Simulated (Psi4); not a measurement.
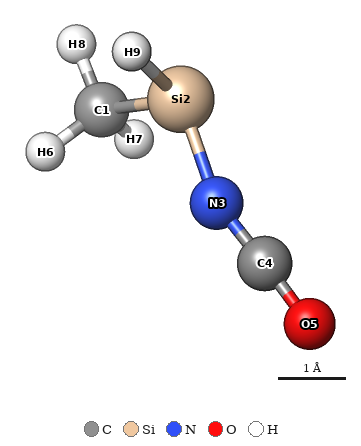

*The input geometry (ball-and-stick view, seen at a tilt; atoms are numbered from 1 in the order of the input).*

Bond lengths as drawn: C–H 1.09 Å, C–N 1.19 Å, C–O 1.17 Å, C–Si 1.87 Å, H–Si 1.71 Å and N–Si 1.71 Å.

## Single-point calculation of C2H4NOSi (part 1 of 2)

C2H4NOSi, multiplicity 2, computed with CAM-B3LYP/def2-SVP, UKS (Psi4 1.11).

Input (calc.in)
```
memory 1600 MB

molecule {
  0 2
  C     -0.78300991     1.57543443     2.47335859
  Si    -0.38295489     1.16120647    -1.00411542
  N     -0.06907138    -1.99180157    -1.68384991
  C     -0.39920653    -4.01588722    -2.62701222
  O     -0.67586244    -6.01672924    -3.50611281
  H      0.83421771     0.77060008     3.47888186
  H     -2.49755842     0.64209870     3.13910910
  H     -0.91037745     3.58251255     2.93842019
  H      2.27617512     2.65071884    -2.09854086
  units au
  symmetry c1
}

set {
  basis def2-SVP
  reference uks
}

set reference uhf
set stability_analysis follow
set max_attempts 5
energy("scf")
set reference uks
set stability_analysis none
set guess read
set guess_mix false

energy("cam-b3lyp")
```

Hardware: 1 thread of Intel Xeon @ 2.50GHz (Skylake/Cascade Lake), 12 GiB of memory available, shared host.

Run as:
```bash
psi4 -n 1 calc.in calc.out
```

Output
```
Psi4 1.11 release

   => Loading Basis Set <=

    Name: DEF2-SVP
    Role: ORBITAL
    Keyword: BASIS

         ---------------------------------------------------------
                                   SCF
                              UHF Reference
                        1 Threads,   1525 MiB Core
         ---------------------------------------------------------

  ==> Geometry <==

    Molecular point group: c1
    Full point group: C1

    Geometry (in Bohr), charge = 0, multiplicity = 2:

       Center              X                  Y                   Z               Mass
    ------------   -----------------  -----------------  -----------------  -----------------
         C           -0.353064899957     2.891863718841     3.660234772559    12.000000000000
         SI           0.046990120043     2.477635758841     0.182760762559    27.976926534650
         N            0.360873630043    -0.675372281159    -0.496973727441    14.003074004430
         C            0.030738480043    -2.699457931159    -1.440136037441    12.000000000000
         O           -0.245917429957    -4.700299951159    -2.319236627441    15.994914619570
         H            1.264162720043     2.087029368841     4.665758042559     1.007825032230
         H           -2.067613409957     1.958527988841     4.325985282559     1.007825032230
         H           -0.480432439957     4.898941838841     4.125296372559     1.007825032230
         H            2.706120130043     3.967148128841    -0.911664677441     1.007825032230

  Running in c1 symmetry.

  Rotational constants: A =      0.52834  B =      0.05906  C =      0.05435 [cm^-1]
  Rotational constants: A =  15839.38368  B =   1770.69113  C =   1629.46193 [MHz]
  Nuclear repulsion =  189.885724692785971

  Charge       = 0
  Multiplicity = 2
  Electrons    = 45
  Nalpha       = 23
  Nbeta        = 22

  ==> Algorithm <==

  SCF Algorithm Type is DF.
  DIIS enabled.
  MOM disabled.
  Fractional occupation disabled.
  Guess Type is SAD.
  Energy threshold   = 1.00e-06
  Density threshold  = 1.00e-06
  Integral threshold = 1.00e-12

  ==> Primary Basis <==

  Basis Set: DEF2-SVP
    Blend: DEF2-SVP
    Number of shells: 44
    Number of basis functions: 94
    Number of Cartesian functions: 99
    Spherical Harmonics?: true
    Max angular momentum: 2

   => Loading Basis Set <=

    Name: (DEF2-SVP AUX)
    Role: JKFIT
    Keyword: DF_BASIS_SCF

  ==> Integral Setup <==

  DFHelper Memory: AOs need 0.034 GiB; user supplied 1.118 GiB.
  SCF_SUBTYPE=INCORE selected. In-core MEM_DF algorithm will be used.
  Using in-core AOs.

  ==> MemDFJK: Density-Fitted J/K Matrices <==

    J tasked:                   Yes
    K tasked:                   Yes
    wK tasked:                   No
    Memory [MiB]:              1144
    Algorithm:                 Core
    Schwarz Cutoff:           1E-12
    Mask sparsity (%):       7.6279
    Fitting Condition:        1E-10

   => Auxiliary Basis Set <=

  Basis Set: (DEF2-SVP AUX)
    Blend: DEF2-UNIVERSAL-JKFIT
    Number of shells: 162
    Number of basis functions: 504
    Number of Cartesian functions: 599
    Spherical Harmonics?: true
    Max angular momentum: 4

  Minimum eigenvalue in the overlap matrix is 3.0831686623E-03.
  Reciprocal condition number of the overlap matrix is 5.9064375374E-04.
    Using symmetric orthogonalization.

  ==> Pre-Iterations <==

  SCF Guess: Superposition of Atomic Densities via on-the-fly atomic UHF (no occupation information).

   -------------------------
    Irrep   Nso     Nmo
   -------------------------
     A         94      94
   -------------------------
    Total      94      94
   -------------------------

  ==> Iterations <==

                           Total Energy        Delta E     RMS |[F,P]|

   @DF-UHF iter SAD:  -494.96923969493804   -4.94969e+02   0.00000e+00
   @DF-UHF iter   1:  -495.92670902058444   -9.57469e-01   5.55167e-03 ADIIS/DIIS
   @DF-UHF iter   2:  -496.02566763298898   -9.89586e-02   3.17151e-03 ADIIS/DIIS
   @DF-UHF iter   3:  -496.06212442120733   -3.64568e-02   5.60976e-04 ADIIS/DIIS
   @DF-UHF iter   4:  -496.06434777719704   -2.22336e-03   2.08056e-04 ADIIS/DIIS
   @DF-UHF iter   5:  -496.06468581588751   -3.38039e-04   6.87284e-05 DIIS
   @DF-UHF iter   6:  -496.06472501843115   -3.92025e-05   3.17489e-05 DIIS
   @DF-UHF iter   7:  -496.06473670274767   -1.16843e-05   1.09513e-05 DIIS
   @DF-UHF iter   8:  -496.06473929074809   -2.58800e-06   5.30922e-06 DIIS
   @DF-UHF iter   9:  -496.06473996729210   -6.76544e-07   2.69136e-06 DIIS
   @DF-UHF iter  10:  -496.06474015481569   -1.87524e-07   1.39035e-06 DIIS
   @DF-UHF iter  11:  -496.06474021882178   -6.40061e-08   5.27079e-07 DIIS
  Energy and wave function converged.

    Wavefunction stable under totally symmetric rotations.
    Lowest totally symmetric eigenvalue: 0.132853
    Lowest UHF->UHF stability eigenvalues:
       A 0.132853

    Stability analysis over.

  ==> Post-Iterations <==

   @Spin Contamination Metric:   4.520096534E-03
   @S^2 Expected:                7.500000000E-01
   @S^2 Observed:                7.545200965E-01
   @S   Expected:                5.000000000E-01
   @S   Observed:                5.000000000E-01

    Orbital Energies [Eh]
    ---------------------

    Alpha Occupied:

       1A    -68.811378     2A    -20.605186     3A    -15.582040
       4A    -11.415147     5A    -11.234668     6A     -6.176456
       7A     -4.292092     8A     -4.284317     9A     -4.282254
      10A     -1.450693    11A     -1.245694    12A     -0.963392
      13A     -0.821875    14A     -0.720930    15A     -0.657424
      16A     -0.653861    17A     -0.598056    18A     -0.582193
      19A     -0.562300    20A     -0.494624    21A     -0.480703
      22A     -0.429900    23A     -0.328103

    Alpha Virtual:

      24A      0.143321    25A      0.150984    26A      0.177600
      27A      0.218743    28A      0.232085    29A      0.241770
      30A      0.254790    31A      0.278336    32A      0.288156
      33A      0.349181    34A      0.499674    35A      0.508137
      36A      0.545826    37A      0.558328    38A      0.567756
      39A      0.635867    40A      0.649256    41A      0.661029
      42A      0.705624    43A      0.721188    44A      0.777378
      45A      0.787874    46A      0.815345    47A      0.823097
      48A      0.867829    49A      0.898754    50A      0.911409
      51A      0.979643    52A      1.030005    53A      1.078145
      54A      1.148633    55A      1.158422    56A      1.181402
      57A      1.260875    58A      1.376986    59A      1.390839
      60A      1.459350    61A      1.487062    62A      1.487948
      63A      1.542692    64A      1.785602    65A      1.788756
      66A      1.793680    67A      1.804504    68A      1.810318
      69A      1.873152    70A      1.898033    71A      1.950499
      72A      2.011886    73A      2.035660    74A      2.117888
      75A      2.190957    76A      2.250698    77A      2.253409
      78A      2.512531    79A      2.534242    80A      2.560869
      81A      2.738421    82A      2.745197    83A      2.905318
      84A      2.950621    85A      3.011177    86A      3.011898
      87A      3.024883    88A      3.131816    89A      3.254995
      90A      3.267249    91A      3.757437    92A      3.814106
      93A      3.850345    94A      4.238268

    Beta Occupied:

       1A    -68.805646     2A    -20.603527     3A    -15.581747
       4A    -11.414486     5A    -11.233049     6A     -6.167536
       7A     -4.280774     8A     -4.279006     9A     -4.271658
      10A     -1.447584    11A     -1.241342    12A     -0.955328
      13A     -0.809670    14A     -0.717634    15A     -0.652831
      16A     -0.646300    17A     -0.582963    18A     -0.572566
      19A     -0.543533    20A     -0.485978    21A     -0.462523
      22A     -0.418733

    Beta Virtual:

      23A      0.048440    24A      0.160260    25A      0.178339
      26A      0.188644    27A      0.228543    28A      0.239468
      29A      0.245762    30A      0.261033    31A      0.293005
      32A      0.306022    33A      0.364290    34A      0.510742
      35A      0.525329    36A      0.568126    37A      0.581295
      38A      0.596326    39A      0.640549    40A      0.655281
      41A      0.680774    42A      0.720566    43A      0.733577
      44A      0.803680    45A      0.815586    46A      0.828089
      47A      0.842026    48A      0.870113    49A      0.900901
      50A      0.918919    51A      0.986115    52A      1.039625
      53A      1.084440    54A      1.151622    55A      1.162964
      56A      1.182715    57A      1.265555    58A      1.383587
      59A      1.391621    60A      1.462676    61A      1.489141
      62A      1.492954    63A      1.546081    64A      1.788222
      65A      1.794275    66A      1.801102    67A      1.807455
      68A      1.816535    69A      1.874379    70A      1.901909
      71A      1.954889    72A      2.013553    73A      2.037039
      74A      2.121685    75A      2.198912    76A      2.253333
      77A      2.256332    78A      2.513331    79A      2.534603
      80A      2.563003    81A      2.740288    82A      2.747225
      83A      2.906126    84A      2.953399    85A      3.015108
      86A      3.015915    87A      3.026514    88A      3.133271
      89A      3.256663    90A      3.268359    91A      3.758905
      92A      3.814741    93A      3.853071    94A      4.239312

    Final Occupation by Irrep:
              A
    DOCC [    22 ]
    SOCC [     1 ]
    NA   [    23 ]
    NB   [    22 ]

  @DF-UHF Final Energy:  -496.06474021882178

   => Energetics <=

    Nuclear Repulsion Energy =            189.8857246927859705
    One-Electron Energy =               -1059.0532336159762963
    Two-Electron Energy =                 373.1027687043685432
    Total Energy =                       -496.0647402188217825

  UHF NO Occupations:
  HONO-2 :   21  A 1.9995682
  HONO-1 :   22  A 1.9984763
  HONO-0 :   23  A 1.0000000
  LUNO+0 :   24  A 0.0015237
  LUNO+1 :   25  A 0.0004318
  LUNO+2 :   26  A 0.0001788
  LUNO+3 :   27  A 0.0000332

Computation Completed

Properties will be evaluated at   0.000000,   0.000000,   0.000000 [a0]

Properties computed using the SCF density matrix

 Multipole Moments:

 ------------------------------------------------------------------------------------
     Multipole            Electronic (a.u.)      Nuclear  (a.u.)        Total (a.u.)
 ------------------------------------------------------------------------------------

 L = 1.  Multiply by 2.5417464519 to convert [e a0] to [Debye]
 Dipole X            :         -0.9504931            0.7049161           -0.2455770
 Dipole Y            :         -5.6131716            6.4229771            0.8098055
 Dipole Z            :         -5.4419349            6.0519090            0.6099741
 Magnitude           :                                                    1.0431497

 ------------------------------------------------------------------------------------

	total time  =          4 seconds =       0.07 minutes

   => Loading Basis Set <=

    Name: DEF2-SVP
    Role: ORBITAL
    Keyword: BASIS

         ---------------------------------------------------------
                                   SCF
                              UKS Reference
                        1 Threads,   1525 MiB Core
         ---------------------------------------------------------

  ==> Geometry <==

    Molecular point group: c1
    Full point group: C1

    Geometry (in Bohr), charge = 0, multiplicity = 2:
```

The Psi4 run behind this (9 atoms in its input) took 17 s of wall time on one thread of Intel Xeon Platinum 8259CL (Skylake/Cascade Lake). The machine was shared with other jobs, which can slow a run.
